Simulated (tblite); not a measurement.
Geometry relaxation, with input and output: C5H10ClGe (part 1 of 4)

System: C5H10ClGe, multiplicity 2.
Method: GFN2-xTB geometry optimisation, gas phase (tblite 0.8.0).

It belongs to a series of runs on one base structure; here: H removed from Ge.

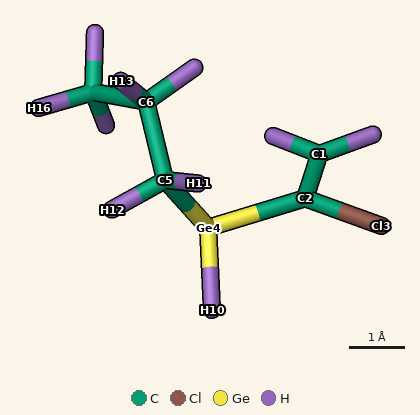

**Figure 1.** The starting structure (stick view, seen at a tilt; atoms are numbered from 1 in the order of the input). Sticks mark near contacts. Bond lengths as drawn: C–C 1.33 to 1.51 Å, C–Cl 1.77 Å, C–Ge 1.90 to 1.94 Å, C–H 1.08 to 1.13 Å and Ge–H 1.56 Å.

Input:
```
{"job": {"kind": "relax", "xc": "GFN2-xTB", "basis": "xTB"}, "charge": 0, "multiplicity": 2}
C      2.343200     1.282300     0.993300
C      2.275800     0.220300     0.189700
Cl     3.513400    -1.020600     0.452700
Ge     0.910600     0.105300    -1.133100
C     -0.508100    -1.133000    -0.687500
C     -1.428900    -0.667100     0.405200
C     -2.104800     0.641100     0.049200
H      3.083800     1.428400     1.768800
H      1.587400     2.057300     0.853900
H      1.590300    -0.466500    -2.411900
H     -0.158400    -2.156700    -0.416800
H     -1.138800    -1.216600    -1.625800
H     -2.211100    -1.445900     0.549400
H     -0.898800    -0.478400     1.370800
H     -1.428400     1.392000    -0.403100
H     -2.910700     0.435400    -0.676100
H     -2.523700     1.034700     1.010400
```

The first line tells a small driver script what to run in tblite; the rest is the geometry in Å.

Machine: 1 CPU thread, shared host.

Command:
```bash
OMP_NUM_THREADS=1 python <driver script> task.json out
```

Output:
```
step      E/eV     max force
  0    -603.64713    2.342
  1    -603.84084    0.940
  2    -603.91189    0.746
  3    -603.94576    0.448
  4    -603.98766    0.640
  5    -604.02948    0.505
  6    -604.05063    0.353
  7    -604.06429    0.313
  8    -604.07527    0.256
  9    -604.08687    0.305
 10    -604.09718    0.223
 11    -604.10637    0.325
 12    -604.11621    0.345
 13    -604.12870    0.428
 14    -604.14286    0.428
 15    -604.15564    0.321
 16    -604.16552    0.302
 17    -604.17247    0.209
 18    -604.17796    0.213
 19    -604.18183    0.129
 20    -604.18408    0.105
 21    -604.18554    0.092
 22    -604.18691    0.096
 23    -604.18824    0.079
 24    -604.18928    0.066
 25    -604.19007    0.084
 26    -604.19081    0.075
 27    -604.19171    0.082
 28    -604.19283    0.095
 29    -604.19404    0.088
 30    -604.19522    0.121
 31    -604.19647    0.116
 32    -604.19794    0.121
 33    -604.19957    0.116
 34    -604.20120    0.111
 35    -604.20276    0.132
 36    -604.20428    0.113
 37    -604.20573    0.103
 38    -604.20698    0.077
 39    -604.20794    0.087
 40    -604.20870    0.090
 41    -604.20924    0.058
 42    -604.20955    0.047
 43    -604.20973    0.042
 44    -604.20989    0.038
 45    -604.21004    0.042
 46    -604.21016    0.025
 47    -604.21024    0.023
 48    -604.21031    0.022
 49    -604.21038    0.030
 50    -604.21046    0.022
 51    -604.21053    0.022
 52    -604.21060    0.026
 53    -604.21071    0.042
 54    -604.21087    0.052
 55    -604.21104    0.040
 56    -604.21119    0.032
 57    -604.21133    0.028
 58    -604.21148    0.040
 59    -604.21163    0.040
 60    -604.21173    0.022
 61    -604.21180    0.019
 62    -604.21186    0.021
 63    -604.21193    0.030
 64    -604.21201    0.025
 65    -604.21209    0.020
 66    -604.21216    0.026
 67    -604.21223    0.027
 68    -604.21232    0.026
 69    -604.21239    0.020
 70    -604.21244    0.016
 71    -604.21248    0.018
 72    -604.21253    0.020
 73    -604.21259    0.021
 74    -604.21265    0.022
 75    -604.21272    0.022
 76    -604.21282    0.031
 77    -604.21295    0.036
 78    -604.21309    0.027
 79    -604.21318    0.026
 80    -604.21325    0.021
 81    -604.21333    0.027
 82    -604.21343    0.029
 83    -604.21352    0.022
 84    -604.21358    0.017
 85    -604.21363    0.017
 86    -604.21368    0.018
 87    -604.21374    0.018
 88    -604.21380    0.015
 89    -604.21384    0.016
 90    -604.21388    0.013
 91    -604.21392    0.015
 92    -604.21396    0.016
 93    -604.21400    0.013
 94    -604.21403    0.015
 95    -604.21409    0.021
 96    -604.21418    0.027
 97    -604.21427    0.024
 98    -604.21434    0.023
 99    -604.21439    0.020
100    -604.21444    0.018
101    -604.21453    0.021
102    -604.21462    0.019
103    -604.21467    0.011
104    -604.21469    0.010
```

Trajectory as extended XYZ (Å, eV, eV/Å), 48 of the 105 frames kept, from step=0 to step=104:
```
17
Properties=species:S:1:pos:R:3:forces:R:3 step=0 energy=-603.64713
C     2.3432    1.2823    0.9933   -0.3100  -0.0310  -0.2620
C     2.2758    0.2203    0.1897    1.5210   0.2100   1.7690
Cl    3.5134   -1.0206    0.4527   -0.5700   0.2460  -0.3900
Ge    0.9106    0.1053   -1.1331    0.0600   0.8370  -1.5410
C    -0.5081   -1.1330   -0.6875   -1.2120  -1.6030  -0.4810
C    -1.4289   -0.6671    0.4052   -0.0870   0.1600   0.7610
C    -2.1048    0.6411    0.0492   -0.8840   0.3370   0.4180
H     3.0838    1.4284    1.7688   -0.1470  -0.0490  -0.1390
H     1.5874    2.0573    0.8539    0.3470  -0.1690   0.1560
H     1.5903   -0.4665   -2.4119    0.1020  -0.2220   0.0510
H    -0.1584   -2.1567   -0.4168    0.0730   0.5950  -0.3940
H    -1.1388   -1.2166   -1.6258    0.6590  -0.1360   0.7930
H    -2.2111   -1.4459    0.5494    0.4350   0.4600   0.2400
H    -0.8988   -0.4784    1.3708   -0.1190  -0.5520  -0.6370
H    -1.4284    1.3920   -0.4031   -0.1760  -0.4540   0.3730
H    -2.9107    0.4354   -0.6761    0.2420   0.3530   0.3670
H    -2.5237    1.0347    1.0104    0.0660   0.0200  -1.0830
17
Properties=species:S:1:pos:R:3:forces:R:3 step=2 energy=-603.91189
C     2.3409    1.2960    1.0025    0.1130  -0.6100  -0.2810
C     2.3172    0.2130    0.2294   -0.0850   0.6360   0.3810
Cl    3.4954   -1.0143    0.4393   -0.0440  -0.1740  -0.1830
Ge    0.9132    0.1330   -1.1780    0.0280   0.3090  -0.1530
C    -0.5435   -1.1707   -0.6958    0.0250   0.3730   0.2850
C    -1.4346   -0.6618    0.4188   -0.1060   0.0430  -0.2580
C    -2.1250    0.6469    0.0590    0.1390  -0.2140  -0.1070
H     3.0772    1.4279    1.7640    0.1820   0.1760   0.3520
H     1.5971    2.0534    0.8584   -0.0730   0.1840   0.0320
H     1.5965   -0.4769   -2.4131    0.2550  -0.3310  -0.2080
H    -0.1530   -2.1441   -0.4297    0.2380  -0.1850  -0.1350
H    -1.1229   -1.2250   -1.6058   -0.2410  -0.3280  -0.2540
H    -2.1985   -1.4310    0.5611   -0.0700   0.0710   0.3740
H    -0.8986   -0.4978    1.3537    0.2240  -0.2890  -0.0440
H    -1.4353    1.3753   -0.3887   -0.0260  -0.2040   0.2260
H    -2.9063    0.4477   -0.6654   -0.1920   0.1720  -0.0070
H    -2.5268    1.0403    0.9795   -0.3640   0.3710  -0.0210
17
Properties=species:S:1:pos:R:3:forces:R:3 step=4 energy=-603.98766
C     2.3474    1.2935    1.0097    0.1200   0.3790   0.4000
C     2.3258    0.2247    0.2480   -0.3460  -0.1380  -0.5200
Cl    3.4854   -1.0217    0.4234   -0.0250  -0.1590  -0.1390
Ge    0.9163    0.1600   -1.2025    0.0370  -0.0210   0.1020
C    -0.5540   -1.1671   -0.6890    0.2550   0.1200  -0.3230
C    -1.4415   -0.6588    0.4142    0.0310  -0.1710   0.1370
C    -2.1290    0.6394    0.0596   -0.1750   0.0670   0.1100
H     3.0819    1.4371    1.7792    0.0580   0.1360   0.2400
H     1.6005    2.0584    0.8625    0.0910   0.0150   0.0680
H     1.6135   -0.5000   -2.4250    0.1890  -0.2560  -0.0950
H    -0.1382   -2.1467   -0.4424    0.1170   0.1450  -0.0720
H    -1.1291   -1.2467   -1.6101   -0.1200  -0.2180  -0.0480
H    -2.1987   -1.4221    0.5870   -0.1970  -0.0840   0.2580
H    -0.8863   -0.5212    1.3435    0.1720  -0.0910  -0.0200
H    -1.4374    1.3589   -0.3716    0.1860   0.0420   0.0120
H    -2.9157    0.4619   -0.6624   -0.1660   0.0560  -0.1050
H    -2.5479    1.0624    0.9648   -0.2300   0.1780  -0.0080
17
Properties=species:S:1:pos:R:3:forces:R:3 step=7 energy=-604.06429
C     2.3640    1.3042    1.0381   -0.0030  -0.0370  -0.0510
C     2.3155    0.2461    0.2450    0.0430   0.1000   0.0150
Cl    3.4605   -1.0398    0.3854   -0.2360   0.1050  -0.1440
Ge    0.9241    0.1851   -1.2324    0.0030  -0.3100  -0.0430
C    -0.5549   -1.1581   -0.7105   -0.1540  -0.0090  -0.0450
C    -1.4489   -0.6704    0.4188   -0.0230   0.0070   0.0050
C    -2.1496    0.6390    0.0698    0.0350   0.0430   0.0170
H     3.0916    1.4600    1.8212   -0.0860  -0.0570  -0.0100
H     1.6167    2.0683    0.8784    0.1210   0.0540   0.1340
H     1.6528   -0.5535   -2.4434    0.0330  -0.0480   0.1770
H    -0.1061   -2.1272   -0.4666    0.1020   0.2360   0.0050
H    -1.1459   -1.2943   -1.6176   -0.0270  -0.0140  -0.0250
H    -2.2147   -1.4198    0.6430    0.0350  -0.0830  -0.0400
H    -0.8530   -0.5569    1.3283    0.0410   0.1310  -0.0340
H    -1.4244    1.3401   -0.3473    0.0120   0.0320  -0.0130
H    -2.9382    0.4846   -0.6664    0.1160  -0.0510  -0.0050
H    -2.5965    1.1047    0.9451   -0.0120  -0.0990   0.0560
17
Properties=species:S:1:pos:R:3:forces:R:3 step=9 energy=-604.08687
C     2.3691    1.3073    1.0446   -0.0370  -0.1180  -0.1330
C     2.3099    0.2594    0.2371    0.0230   0.1410   0.1430
Cl    3.4342   -1.0375    0.3620   -0.1120  -0.0070  -0.1190
Ge    0.9265    0.1627   -1.2401   -0.0520   0.0110  -0.0930
C    -0.5636   -1.1541   -0.7241   -0.1730   0.0870   0.2350
C    -1.4518   -0.6752    0.4214   -0.0480   0.1550  -0.0840
C    -2.1534    0.6437    0.0748    0.1320  -0.1140  -0.0400
H     3.0878    1.4620    1.8342   -0.0060  -0.1310  -0.0180
H     1.6320    2.0763    0.8950   -0.0210   0.1650   0.0770
H     1.6676   -0.5741   -2.4329    0.0510  -0.1060   0.1610
H    -0.0881   -2.1000   -0.4721    0.1090  -0.0340   0.0390
H    -1.1547   -1.3095   -1.6227   -0.0880  -0.0070  -0.1020
H    -2.2185   -1.4283    0.6558    0.1740   0.0490  -0.0880
H    -0.8390   -0.5540    1.3222   -0.0450   0.0840  -0.1010
H    -1.4174    1.3398   -0.3430   -0.1080  -0.0300   0.0770
H    -2.9355    0.4857   -0.6697    0.1440  -0.0260   0.0300
H    -2.6119    1.1078    0.9466    0.0570  -0.1190   0.0150
17
Properties=species:S:1:pos:R:3:forces:R:3 step=11 energy=-604.10637
C     2.3710    1.3112    1.0479   -0.0590   0.0670   0.0130
C     2.3041    0.2749    0.2329   -0.1560   0.0120  -0.0470
Cl    3.4020   -1.0365    0.3318    0.0230  -0.1140  -0.0660
Ge    0.9248    0.1437   -1.2530   -0.0950   0.3090  -0.0290
C    -0.5815   -1.1489   -0.7275    0.0790  -0.0180   0.0260
C    -1.4561   -0.6715    0.4212    0.0610   0.0460  -0.0490
C    -2.1518    0.6434    0.0788    0.0080  -0.0510  -0.0210
H     3.0833    1.4539    1.8442    0.0680  -0.1570  -0.0060
H     1.6460    2.0940    0.9160   -0.0660   0.1440   0.0170
H     1.6852   -0.6015   -2.4113    0.0820  -0.1870   0.1020
H    -0.0656   -2.0740   -0.4745   -0.0240  -0.1020   0.0530
H    -1.1670   -1.3234   -1.6308   -0.0430   0.0090   0.0430
H    -2.2108   -1.4333    0.6615    0.1100   0.0810  -0.0490
H    -0.8292   -0.5445    1.3098   -0.0440   0.0570  -0.0360
H    -1.4168    1.3391   -0.3344   -0.0510   0.0260   0.0830
H    -2.9233    0.4843   -0.6717    0.0360  -0.0220  -0.0420
H    -2.6214    1.1012    0.9481    0.0720  -0.0980   0.0090
17
Properties=species:S:1:pos:R:3:forces:R:3 step=13 energy=-604.12870
C     2.3677    1.3198    1.0516   -0.0490   0.1440   0.1260
C     2.2861    0.2943    0.2268   -0.1870  -0.0890  -0.1520
Cl    3.3655   -1.0429    0.2916   -0.0500   0.0260  -0.0120
Ge    0.9146    0.1483   -1.2720   -0.0480   0.2680  -0.0360
C    -0.5952   -1.1458   -0.7300    0.3240  -0.0840  -0.2670
C    -1.4550   -0.6639    0.4165    0.1850  -0.1360   0.0150
C    -2.1496    0.6393    0.0811   -0.1250   0.0870  -0.0150
H     3.0832    1.4303    1.8535    0.0300  -0.1300  -0.0640
H     1.6572    2.1258    0.9417    0.0290  -0.0230  -0.0060
H     1.7116   -0.6484   -2.3767    0.0350  -0.1350   0.1050
H    -0.0429   -2.0528   -0.4726   -0.1590  -0.0570   0.0220
H    -1.1836   -1.3380   -1.6346    0.0610   0.0160   0.2060
H    -2.1925   -1.4322    0.6634   -0.0670  -0.0040   0.0290
H    -0.8216   -0.5283    1.2934    0.0560   0.0440   0.1100
H    -1.4203    1.3412   -0.3176    0.0780   0.1390   0.0220
H    -2.9064    0.4808   -0.6779   -0.1140  -0.0160  -0.1300
H    -2.6257    1.0846    0.9508    0.0020  -0.0510   0.0480
17
Properties=species:S:1:pos:R:3:forces:R:3 step=15 energy=-604.15564
C     2.3585    1.3306    1.0564   -0.0160  -0.0460   0.0440
C     2.2521    0.3162    0.2150   -0.0590  -0.0030  -0.0190
Cl    3.3194   -1.0468    0.2457   -0.2080   0.2420   0.0340
Ge    0.8988    0.1721   -1.2966    0.0960  -0.0460  -0.1420
C    -0.5894   -1.1435   -0.7422    0.2250   0.0370  -0.1220
C    -1.4411   -0.6599    0.4085    0.1200  -0.0730   0.0350
C    -2.1499    0.6368    0.0797   -0.0440   0.0680  -0.0400
H     3.0855    1.3901    1.8570   -0.0490  -0.0550  -0.1150
H     1.6697    2.1631    0.9704    0.1140  -0.1670  -0.0030
H     1.7423   -0.7099   -2.3253   -0.0720   0.0460   0.1200
H    -0.0282   -2.0381   -0.4670   -0.1120  -0.0770  -0.0570
H    -1.1995   -1.3511   -1.6274    0.1300  -0.0120   0.1470
H    -2.1723   -1.4301    0.6629   -0.0850  -0.0420   0.0580
H    -0.8109   -0.5036    1.2824    0.1280  -0.0240   0.1320
H    -1.4224    1.3541   -0.2962    0.0560   0.1280  -0.0040
H    -2.8921    0.4743   -0.6936   -0.1300   0.0400  -0.0690
H    -2.6275    1.0578    0.9594   -0.0930  -0.0150   0.0010
17
Properties=species:S:1:pos:R:3:forces:R:3 step=18 energy=-604.17796
C     2.3496    1.3295    1.0605   -0.0200  -0.0850  -0.0510
C     2.2205    0.3324    0.2039   -0.0580   0.0870  -0.0180
Cl    3.2710   -1.0277    0.2212   -0.0640   0.0010   0.0250
Ge    0.8983    0.1819   -1.3251    0.0350  -0.1080  -0.0470
C    -0.5658   -1.1359   -0.7517   -0.0730   0.0210   0.1990
C    -1.4224   -0.6590    0.4064   -0.0320   0.1060   0.0200
C    -2.1500    0.6385    0.0743    0.0700  -0.0370   0.0040
H     3.0848    1.3571    1.8490    0.0290  -0.0320   0.0160
H     1.6851    2.1735    0.9879   -0.0370   0.0190   0.0080
H     1.7542   -0.7434   -2.2806   -0.0160   0.0440  -0.0100
H    -0.0286   -2.0408   -0.4691    0.0420  -0.0650  -0.0590
H    -1.1965   -1.3594   -1.6121    0.0830   0.0090  -0.0510
H    -2.1617   -1.4297    0.6651    0.1220   0.0670  -0.0080
H    -0.7936   -0.4907    1.2861    0.0190  -0.0620  -0.0340
H    -1.4226    1.3740   -0.2822   -0.0890  -0.0130   0.0210
H    -2.8923    0.4749   -0.7073    0.0610   0.0590   0.0800
H    -2.6369    1.0367    0.9628   -0.0720  -0.0100  -0.0960
17
Properties=species:S:1:pos:R:3:forces:R:3 step=20 energy=-604.18408
C     2.3457    1.3284    1.0629   -0.0260   0.0460   0.0080
C     2.2037    0.3450    0.1960   -0.0410   0.0160  -0.0600
Cl    3.2413   -1.0206    0.2068    0.0110  -0.1000   0.0310
Ge    0.8998    0.1767   -1.3426   -0.0650  -0.0210   0.0390
C    -0.5637   -1.1328   -0.7476    0.0000  -0.0510   0.0150
C    -1.4171   -0.6530    0.4081    0.0280   0.0150   0.0130
C    -2.1479    0.6383    0.0744    0.0010   0.0140   0.0340
H     3.0850    1.3412    1.8490    0.0050  -0.0430  -0.0010
H     1.6926    2.1812    0.9995   -0.0520   0.0430   0.0160
H     1.7623   -0.7603   -2.2610    0.0310  -0.0090  -0.0820
H    -0.0219   -2.0395   -0.4748    0.0210  -0.0230   0.0010
H    -1.1915   -1.3655   -1.6091    0.0590   0.0440  -0.0220
H    -2.1498   -1.4263    0.6688    0.0560   0.0320   0.0150
H    -0.7826   -0.4889    1.2833    0.0110  -0.0100   0.0030
H    -1.4270    1.3809   -0.2735   -0.0320   0.0220   0.0040
H    -2.8874    0.4792   -0.7086    0.0510   0.0050   0.0140
H    -2.6485    1.0282    0.9574   -0.0580   0.0200  -0.0270
```

Run time: the GFN2-xTB geometry optimisation behind this (17 atoms in its input) took 0.66 s of wall time on one thread of Arm Neoverse V2, with a peak memory of 0.18 GiB. The machine was shared with other jobs.
